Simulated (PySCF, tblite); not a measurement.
# C₄H₆O: Lewis adducts, NMR shifts

Wanted: Lewis adducts, NMR shifts for C₄H₆O (`O=CC1CC1`).

Computed with tblite 0.8.0 and PySCF 2.14.0 and routines of our own; the level stands in each step. Atoms count from 0.

### 1 The system as given

11 atoms, charge 0, multiplicity 1; geometry from: start built from the parent or by distance geometry.

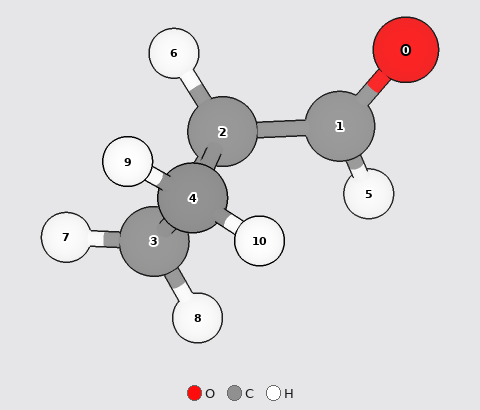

The starting geometry (oxygen red, carbon grey, hydrogen white).

### 2 Geometry optimisation with GFN2-xTB

Job settings and geometry (Å):

```
{"job": {"kind": "relax", "xc": "GFN2-xTB", "basis": "xTB"}, "charge": 0, "multiplicity": 1}
O      2.574300    -0.126100     0.137600
C      1.431500    -0.490100     0.449800
C      0.294000    -0.294800    -0.411500
C     -1.129100    -0.299500     0.117400
C     -0.525400     0.983800    -0.293300
H      1.245600    -1.018100     1.419500
H      0.419200    -0.676200    -1.427000
H     -1.894400    -0.737700    -0.474900
H     -1.262900    -0.473100     1.200300
H     -0.893800     1.432600    -1.218100
H     -0.248000     1.704700     0.448300
```

Run with:

```sh
$ OMP_NUM_THREADS=1 python redox_run.py task.json out
```

One launch serves the whole session: the jobs run in the order shown.

The log of the run:

```text
step      E/eV     max force
  0    -425.28774    3.146
  1    -425.33085    3.753
  2    -425.40118    0.629
  3    -425.40667    0.221
  4    -425.40926    0.175
  5    -425.41243    0.246
  6    -425.41458    0.193
  7    -425.41753    0.246
  8    -425.42184    0.299
  9    -425.42765    0.462
 10    -425.43442    0.519
 11    -425.44302    0.393
 12    -425.45333    0.395
 13    -425.46401    0.395
 14    -425.47666    0.347
 15    -425.49069    0.279
 16    -425.49697    1.108
 17    -425.51279    0.500
 18    -425.52042    0.434
 19    -425.52962    0.275
 20    -425.53728    0.290
 21    -425.54848    0.371
 22    -425.55384    0.324
 23    -425.55819    0.208
 24    -425.56165    0.295
 25    -425.56602    0.310
 26    -425.57063    0.279
 27    -425.57340    0.173
 28    -425.57500    0.183
 29    -425.57655    0.167
 30    -425.57816    0.117
 31    -425.57959    0.092
 32    -425.58045    0.083
 33    -425.58096    0.080
 34    -425.58185    0.090
 35    -425.58245    0.082
 36    -425.58290    0.071
 37    -425.58321    0.057
 38    -425.58351    0.048
 39    -425.58377    0.046
 40    -425.58395    0.039
 41    -425.58405    0.043
 42    -425.58412    0.019
 43    -425.58417    0.025
 44    -425.58421    0.026
 45    -425.58427    0.031
 46    -425.58434    0.032
 47    -425.58440    0.027
 48    -425.58445    0.018
 49    -425.58448    0.022
 50    -425.58450    0.021
 51    -425.58451    0.019
 52    -425.58452    0.017
 53    -425.58454    0.016
 54    -425.58456    0.012
 55    -425.58457    0.007
```

Along the way: (not every step is listed)

| step | energy from step 0 (eV) | largest force (eV/Å) |
| --- | --- | --- |
| 0 | 0.0000 | 3.1464 |
| 1 | -0.0431 | 3.7526 |
| 2 | -0.1134 | 0.6288 |
| 3 | -0.1189 | 0.2209 |
| 4 | -0.1215 | 0.1746 |
| 5 | -0.1247 | 0.2460 |
| 6 | -0.1268 | 0.1935 |
| 7 | -0.1298 | 0.2461 |
| 8 | -0.1341 | 0.2995 |
| 12 | -0.1656 | 0.3954 |
| 16 | -0.2092 | 1.1076 |
| 20 | -0.2495 | 0.2896 |
| 24 | -0.2739 | 0.2952 |
| 28 | -0.2873 | 0.1830 |
| 32 | -0.2927 | 0.0832 |
| 36 | -0.2952 | 0.0715 |
| 40 | -0.2962 | 0.0392 |
| 44 | -0.2965 | 0.0264 |
| 48 | -0.2967 | 0.0184 |
| 50 | -0.2968 | 0.0209 |
| 51 | -0.2968 | 0.0187 |
| 52 | -0.2968 | 0.0165 |
| 53 | -0.2968 | 0.0155 |
| 54 | -0.2968 | 0.0121 |
| 55 | -0.2968 | 0.0075 |

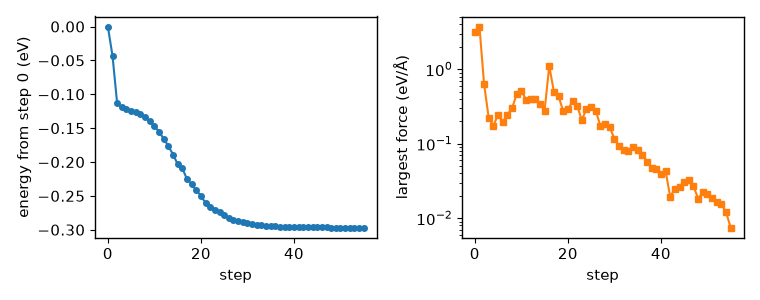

Energy and force, step by step.

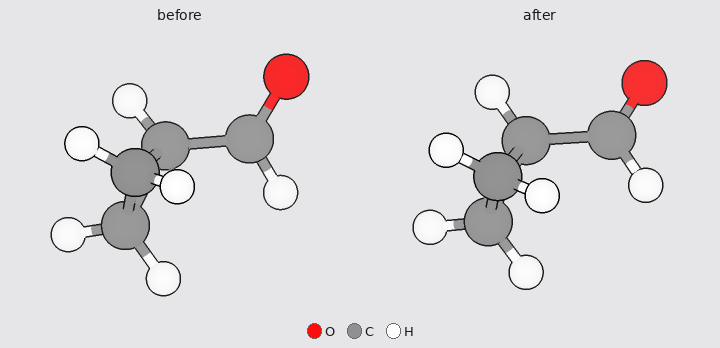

The geometry before (left) and after (right).

Distances of close pairs at the start and the end, largest changes first:

| bond | before (Å) | after (Å) | change (Å) |
| --- | --- | --- | --- |
| O0–C1 | 1.239 | 1.202 | -0.037 |
| C1–C2 | 1.440 | 1.467 | +0.027 |
| C3–H8 | 1.105 | 1.080 | -0.025 |
| C3–H7 | 1.062 | 1.079 | +0.016 |
| C4–H9 | 1.092 | 1.079 | -0.013 |
| C2–C4 | 1.523 | 1.513 | -0.010 |
| C1–H5 | 1.120 | 1.110 | -0.010 |
| C2–H6 | 1.092 | 1.083 | -0.009 |

The next job starts from the end point, and lists it.

### 3 Harmonic vibrations with GFN2-xTB

Job settings and geometry (Å):

```
{"job": {"kind": "ir", "xc": "GFN2-xTB", "basis": "xTB"}, "charge": 0, "multiplicity": 1}
O      2.510394    -0.893601     0.102675
C      1.447644    -0.433907     0.425004
C      0.307136    -0.218367    -0.472531
C     -1.089562    -0.386897     0.083797
C     -0.588915     0.975089    -0.224191
H      1.250740    -0.127145     1.473536
H      0.485540    -0.515065    -1.498212
H     -1.824972    -0.834073    -0.566312
H     -1.182901    -0.679848     1.118766
H     -0.971324     1.490993    -1.090885
H     -0.332930     1.628161     0.596426
```

The log of the run:

```text
mode    cm-1     km/mol
  1     118.1      5.78
  2     289.4      7.49
  3     324.1      2.75
  4     504.6      8.81
  5     792.2      0.23
  6     855.1      0.61
  7     885.9     21.47
  8     899.6      3.14
  9     969.0      2.07
 10    1013.1     57.28
 11    1063.7      9.86
 12    1068.5      1.59
 13    1091.9      1.41
 14    1150.9      0.32
 15    1166.7     42.93
 16    1228.0      0.58
 17    1334.3      3.62
 18    1406.1     27.06
 19    1430.7      0.54
 20    1482.5      3.58
 21    1772.2    417.11
 22    2737.1    130.45
 23    3067.1     12.16
 24    3092.1     14.79
 25    3093.2     12.69
 26    3102.7      7.64
 27    3118.4     39.43
ZPE 233.614  H(298)-E 249.426  G(298)-E 160.244 kJ/mol  S 299.12 J/(mol K)
```

The strongest bands and the atoms that carry them (share of the mass-weighted mode):

```csv
cm⁻¹,km/mol,atoms
886,21.5,"C1 18 %, H9 17 %, H7 17 %"
1013,57.3,"C2 31 %, C3 21 %, C4 20 %"
1167,42.9,"H6 31 %, C1 28 %, C2 24 %"
1406,27.1,"H5 54 %, C2 15 %"
1772,417.1,"C1 60 %, O0 38 %"
2737,130.4,H5 94 %
3092,14.8,H8 77 %
3118,39.4,"H7 32 %, H9 30 %, H10 13 %, H8 12 %"
```

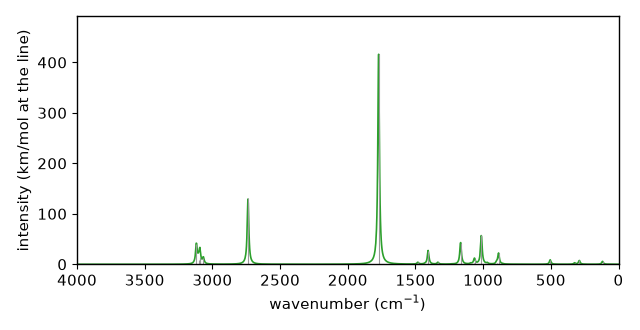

The infrared spectrum from these modes, unscaled. Lines are broadened to a width of 14 cm⁻¹ (Lorentzian).

### 4 Optimising the geometry at PBE0-D3(BJ)/ma-def2-SVP

Settings changed since step 3:

```diff
@@ -1,2 +1,2 @@
-{"job": {"kind": "ir", "xc": "GFN2-xTB", "basis": "xTB"}, "charge": 0, "multiplicity": 1}
+{"job": {"xc": "PBE0", "basis": "ma-def2-SVP", "d3": "d3bj", "grid": 1, "kind": "geom"}, "charge": 0, "multiplicity": 1}
 O      2.510394    -0.893601     0.102675
```

The log of the run:

```text
step   0  E = -230.79776633  max force = 0.010176
step   1  E = -230.79864377  max force = 0.002073
step   2  E = -230.79865319  max force = 0.000231
optimisation converged
```

It took 13 s on 1 thread of Arm Neoverse V1, shared host; peak memory 0.47 GiB.

The steps of the relaxation:

```
step  energy from step 0 (eV)  largest force component (eV/Å)
   0                   0.0000                          0.5233
   1                  -0.0239                          0.1066
   2                  -0.0241                          0.0119
```

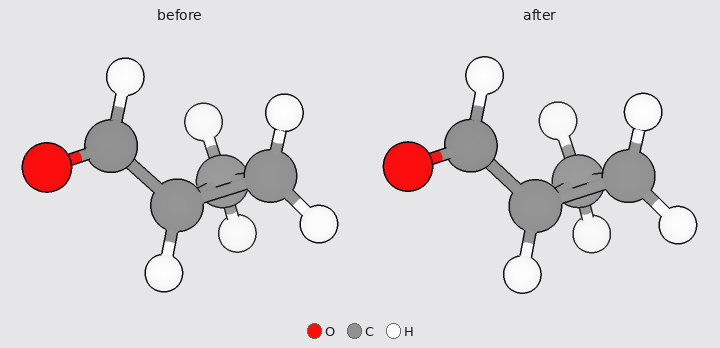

Before and after, at one scale.

Distances of close pairs at the start and the end, largest changes first:

```
  bond  before (Å)  after (Å)  change (Å)
C4–H10       1.080      1.094      +0.015
 C3–H8       1.080      1.094      +0.015
 C1–H5       1.110      1.124      +0.014
 C3–H7       1.079      1.093      +0.014
 C4–H9       1.079      1.093      +0.014
 C2–H6       1.083      1.093      +0.011
 C1–C2       1.467      1.475      +0.008
 O0–C1       1.202      1.204      +0.003
```

The end geometry stands in the next job.

```csv
at the end point,value
point group (found at 0.08 Å tolerance),Cs
"rotational constants (GHz, main isotopes)","16.017, 3.192, 3.043"
dipole moment (D),3.52
```

### 5 Harmonic vibrations (C₄H₆O): PBE0-D3(BJ)/ma-def2-SVP

Job settings and geometry (Å):

```
{"job": {"xc": "PBE0", "basis": "ma-def2-SVP", "d3": "d3bj", "grid": 2, "kind": "hessian"}, "charge": 0, "multiplicity": 1}
O      2.541035    -0.805672     0.089983
C      1.460094    -0.387218     0.417429
C      0.306754    -0.213800    -0.485513
C     -1.077733    -0.419022     0.091593
C     -0.618870     0.955321    -0.220295
H      1.261420    -0.088693     1.483166
H      0.486323    -0.508940    -1.522820
H     -1.812283    -0.895577    -0.562162
H     -1.148071    -0.717596     1.142159
H     -1.021042     1.466951    -1.098029
H     -0.364600     1.619001     0.611933
```

The log of the run:

```text
coarse grid: 9152 points
cycle   1  E = -230.6522302066  dE =  7.225e-01  |g| = 7.024e-01  |ddm| = 4.023e+00
cycle   2  E = -230.2694090624  dE =  3.828e-01  |g| = 1.548e+00  |ddm| = 1.409e+01
cycle   3  E = -230.7554601347  dE = -4.861e-01  |g| = 1.110e-01  |ddm| = 1.267e+01
cycle   4  E = -230.7578616437  dE = -2.402e-03  |g| = 6.121e-02  |ddm| = 2.229e-01
cycle   5  E = -230.7587874706  dE = -9.258e-04  |g| = 7.983e-03  |ddm| = 1.467e-01
cycle   6  E = -230.7588005458  dE = -1.308e-05  |g| = 3.096e-03  |ddm| = 1.505e-02
cycle   7  E = -230.7588028204  dE = -2.275e-06  |g| = 7.163e-04  |ddm| = 1.346e-02
final grid: 88272 points
cycle   8  E = -230.7986631918  dE = -6.575e-06  |g| = 1.122e-02  |ddm| = 6.113e-02
cycle   9  E = -230.7985870231  dE =  7.617e-05  |g| = 2.244e-02  |ddm| = 6.820e-02
cycle  10  E = -230.7986894976  dE = -1.025e-04  |g| = 1.731e-03  |ddm| = 5.464e-02
cycle  11  E = -230.7986901913  dE = -6.937e-07  |g| = 1.591e-04  |ddm| = 3.462e-03
cycle  12  E = -230.7986901972  dE = -5.871e-09  |g| = 6.830e-05  |ddm| = 4.371e-04
cycle  13  E = -230.7986901983  dE = -1.132e-09  |g| = 1.396e-05  |ddm| = 1.624e-04
cycle  14  E = -230.7986901983  dE = -4.616e-11  |g| = 4.617e-06  |ddm| = 3.227e-05
converged SCF energy = -230.7986901983

mode    cm-1
  1     130.4
  2     291.9
  3     334.9
  4     512.9
  5     777.2
  6     843.2
  7     877.9
  8     890.6
  9     985.0
 10    1043.0
 11    1058.0
 12    1081.1
 13    1118.0
 14    1184.5
 15    1191.5
 16    1231.8
 17    1345.7
 18    1433.1
 19    1434.9
 20    1497.3
 21    1860.5
 22    2884.0
 23    3150.6
 24    3153.6
 25    3206.7
 26    3248.3
 27    3257.5
ZPE 239.397  H(298)-E 255.079  G(298)-E 166.167 kJ/mol  S 298.21 J/(mol K)
```

Wall time 3.2 min (1 thread of Arm Neoverse V1, shared host); peak memory 1.7 GiB.

Zero-point energy 239.40 kJ/mol (xTB gave 233.61).

### 6 Single point (C₄H₆O): wB97X-D3(BJ)/ma-def2-TZVP

Geometry: PBE0-D3(BJ)/ma-def2-SVP.

Settings changed since step 5:

```diff
@@ -1,2 +1,2 @@
-{"job": {"xc": "PBE0", "basis": "ma-def2-SVP", "d3": "d3bj", "grid": 2, "kind": "hessian"}, "charge": 0, "multiplicity": 1}
+{"job": {"kind": "sp", "xc": "wB97X", "basis": "ma-def2-TZVP", "d3": "d3bj", "grid": 2}, "charge": 0, "multiplicity": 1}
 O      2.541035    -0.805672     0.089983
```

The log of the run:

```text
coarse grid: 9152 points
cycle   1  E = -231.2782794206  dE =  1.003e+00  |g| = 7.979e-01  |ddm| = 2.403e+00
cycle   2  E = -231.1526621855  dE =  1.256e-01  |g| = 1.218e+00  |ddm| = 2.722e+00
cycle   3  E = -231.4125937314  dE = -2.599e-01  |g| = 4.170e-02  |ddm| = 1.852e+00
cycle   4  E = -231.4132213762  dE = -6.276e-04  |g| = 2.166e-02  |ddm| = 1.283e-01
cycle   5  E = -231.4133598785  dE = -1.385e-04  |g| = 7.603e-03  |ddm| = 4.911e-02
cycle   6  E = -231.4133844890  dE = -2.461e-05  |g| = 2.218e-03  |ddm| = 2.607e-02
cycle   7  E = -231.4133880503  dE = -3.561e-06  |g| = 5.207e-04  |ddm| = 1.559e-02
final grid: 88272 points
cycle   8  E = -231.4033279428  dE = -3.783e-05  |g| = 4.948e-03  |ddm| = 5.277e-02
cycle   9  E = -231.4033255431  dE =  2.400e-06  |g| = 6.369e-03  |ddm| = 8.922e-03
cycle  10  E = -231.4033323887  dE = -6.846e-06  |g| = 4.261e-04  |ddm| = 4.668e-03
cycle  11  E = -231.4033324227  dE = -3.396e-08  |g| = 2.117e-04  |ddm| = 8.099e-04
cycle  12  E = -231.4033324348  dE = -1.209e-08  |g| = 3.128e-05  |ddm| = 3.183e-04
cycle  13  E = -231.4033324353  dE = -5.409e-10  |g| = 1.016e-05  |ddm| = 1.701e-04
converged SCF energy = -231.4033324353
```

Wall time 9.8 s (1 thread of Arm Neoverse V1, shared host); peak memory 0.93 GiB.

### 7 Optimising the geometry with GFN2-xTB

This step treats C4H7O−, `[O-]CC1CC1`.

Job settings and geometry (Å):

```
{"job": {"kind": "relax", "xc": "GFN2-xTB", "basis": "xTB"}, "charge": -1, "multiplicity": 1}
O      2.557300    -0.811800     0.084700
C      1.449400    -0.378600     0.394400
C      0.324200    -0.221400    -0.482300
C     -1.080200    -0.404400     0.071000
C     -0.622100     0.951500    -0.209000
H      1.250400    -0.090400     1.474400
H      0.486700    -0.503100    -1.533800
H     -1.800800    -0.886600    -0.557100
H     -1.139100    -0.724400     1.140900
H     -1.030400     1.464300    -1.092700
H     -0.371500     1.615000     0.605100
H      1.044400    -1.411800     0.534400
```

The log of the run:

```text
step      E/eV     max force
  0    -441.54825    8.990
  1    -442.90075    4.511
  2    -443.41676    2.436
  3    -443.78611    1.483
  4    -443.90056    1.037
  5    -443.97005    0.893
  6    -444.01804    0.619
  7    -444.03824    0.509
  8    -444.05597    0.385
  9    -444.07068    0.337
 10    -444.08211    0.336
 11    -444.08985    0.215
 12    -444.09622    0.213
 13    -444.10261    0.200
 14    -444.10993    0.243
 15    -444.11759    0.224
 16    -444.12433    0.182
 17    -444.12931    0.176
 18    -444.13261    0.149
 19    -444.13469    0.107
 20    -444.13631    0.105
 21    -444.13797    0.130
 22    -444.13970    0.136
 23    -444.14132    0.102
 24    -444.14254    0.075
 25    -444.14325    0.068
 26    -444.14361    0.047
 27    -444.14380    0.029
 28    -444.14390    0.025
 29    -444.14396    0.025
 30    -444.14402    0.020
 31    -444.14409    0.022
 32    -444.14419    0.028
 33    -444.14433    0.034
 34    -444.14452    0.037
 35    -444.14472    0.039
 36    -444.14495    0.047
 37    -444.14521    0.051
 38    -444.14560    0.054
 39    -444.14623    0.075
 40    -444.14716    0.113
 41    -444.14809    0.127
 42    -444.14895    0.087
 43    -444.14942    0.052
 44    -444.14952    0.051
 45    -444.14970    0.033
 46    -444.14985    0.038
 47    -444.15006    0.041
 48    -444.15021    0.032
 49    -444.15031    0.022
 50    -444.15037    0.025
 51    -444.15040    0.025
 52    -444.15043    0.016
 53    -444.15044    0.008
```

Step by step: (not every step is listed)

```csv
step,energy from step 0 (eV),largest force (eV/Å)
0,0.0000,8.9898
1,-1.3525,4.5108
2,-1.8685,2.4363
3,-2.2379,1.4833
4,-2.3523,1.0366
5,-2.4218,0.8926
6,-2.4698,0.6188
7,-2.4900,0.5091
8,-2.5077,0.3846
12,-2.5480,0.2133
16,-2.5761,0.1819
20,-2.5881,0.1054
24,-2.5943,0.0748
28,-2.5956,0.0253
32,-2.5959,0.0284
36,-2.5967,0.0472
40,-2.5989,0.1131
44,-2.6013,0.0510
48,-2.6020,0.0323
49,-2.6021,0.0219
50,-2.6021,0.0248
51,-2.6021,0.0247
52,-2.6022,0.0162
53,-2.6022,0.0075
```

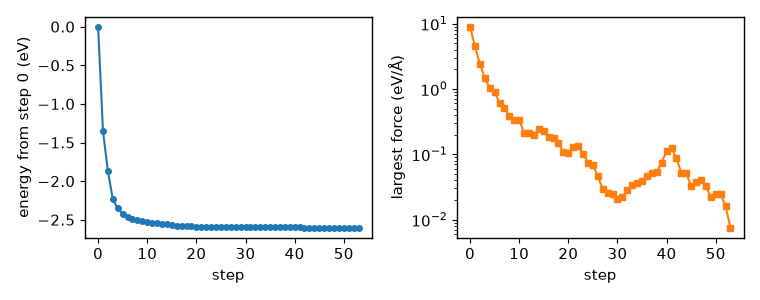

Energy and largest force along the relaxation.

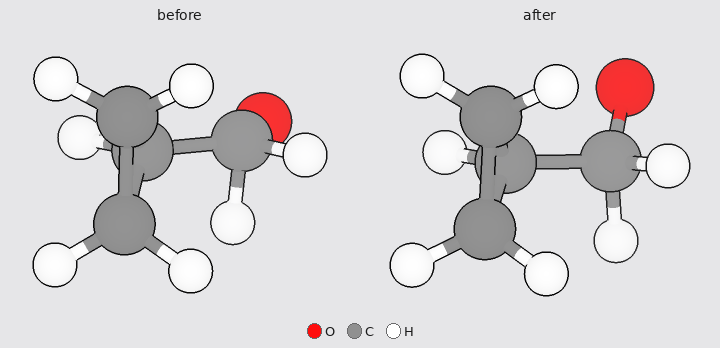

Before and after, at one scale.

Close pairs (by a distance rule), those that changed most:

```
  bond  before (Å)  after (Å)  change (Å)
 C1–C2       1.435      1.562      +0.127
 O0–C1       1.229      1.296      +0.067
C1–H11       1.119      1.163      +0.044
 C3–C4       1.458      1.501      +0.043
 C2–C4       1.532      1.494      -0.037
 C3–H8       1.118      1.083      -0.036
 C2–C3       1.521      1.498      -0.022
 C1–H5       1.135      1.155      +0.020
```

The next job starts from the end point, and lists it.

### 8 Vibrational analysis with GFN2-xTB

Job settings and geometry (Å):

```
{"job": {"kind": "ir", "xc": "GFN2-xTB", "basis": "xTB"}, "charge": -1, "multiplicity": 1}
O      2.617583    -0.270783    -0.007770
C      1.462653    -0.622803     0.463494
C      0.238976    -0.293472    -0.448998
C     -1.168003    -0.371654     0.060324
C     -0.554060     0.959446    -0.262999
H      1.191857    -0.162422     1.487683
H      0.407150    -0.609163    -1.474092
H     -1.955863    -0.748634    -0.584246
H     -1.312542    -0.621161     1.103900
H     -0.921124     1.498375    -1.130060
H     -0.288566     1.604308     0.563673
H      1.350249    -1.763695     0.659050
```

The log of the run:

```text
mode    cm-1     km/mol
  1      84.0      6.61
  2     229.3      6.60
  3     329.2      1.89
  4     461.4      2.76
  5     764.7     38.70
  6     807.0      1.49
  7     844.5     15.79
  8     916.0     24.03
  9     986.3      1.13
 10    1009.4     16.57
 11    1042.3      1.74
 12    1061.2     13.07
 13    1111.0     36.13
 14    1117.0      0.32
 15    1163.2      0.43
 16    1212.3    293.95
 17    1243.1    179.13
 18    1273.9     10.33
 19    1355.9     13.38
 20    1380.6    168.83
 21    1446.1     10.31
 22    1484.3     24.15
 23    1505.3     95.71
 24    2010.5    683.49
 25    2260.1    463.09
 26    2992.3     73.72
 27    3000.1     76.00
 28    3018.5    140.44
 29    3044.0     84.18
 30    3060.4    100.96
ZPE 252.495  H(298)-E 268.926  G(298)-E 178.228 kJ/mol  S 304.20 J/(mol K)
```

The strongest bands and the atoms that carry them (share of the mass-weighted mode):

| cm⁻¹ | km/mol | atoms |
| --- | --- | --- |
| 1212 | 293.9 | C1 34 %, O0 27 %, H6 16 % |
| 1243 | 179.1 | H6 34 %, C1 21 %, O0 15 % |
| 1381 | 168.8 | H5 48 %, H11 31 %, C1 13 % |
| 1505 | 95.7 | H11 37 %, H5 37 % |
| 2010 | 683.5 | H11 60 %, H5 34 % |
| 2260 | 463.1 | H5 62 %, H11 35 % |
| 3018 | 140.4 | H6 43 %, H9 31 %, H7 16 % |
| 3060 | 101.0 | H10 82 % |

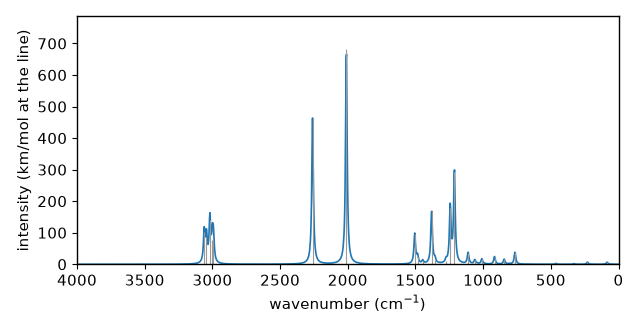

The infrared spectrum from these modes, unscaled. Lines are broadened to a width of 14 cm⁻¹ (Lorentzian).

[end of part 1 of 4]
